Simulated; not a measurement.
# Density of states of liquid pyrrole at 300 K

Liquid pyrrole at 300 K. The cell, 150 atoms, is a snapshot of molecular dynamics with a classical force field. Computed with PBE (a plane-wave cutoff of 420 eV and the Γ point alone). The curves show what each element contributes.

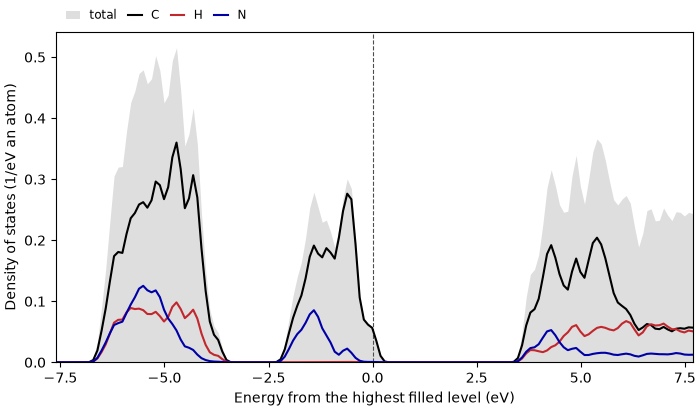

Filled and empty levels are 3.7 eV apart. Only the Γ point was run; other k-points may narrow this a little. The uppermost 1.5 eV of filled states are mostly C p (about 85 %), then N p (15 %). In the first eV above the gap, C p has the largest share (about 55 %). The coloured curves come from projections on atomic orbitals, which miss part of the empty states. PBE as a rule gives too small a gap. This cell is one sample of the disorder; single levels at the edges of the gap, and with them its width, differ from sample to sample.

Measured cost: 22 s on 8 threads of Arm Neoverse N1, shared host (SCF and DOS, PBE+D3(BJ), H5C4N, 150 atoms, k-mesh 1×1×1, cutoff 420 eV).
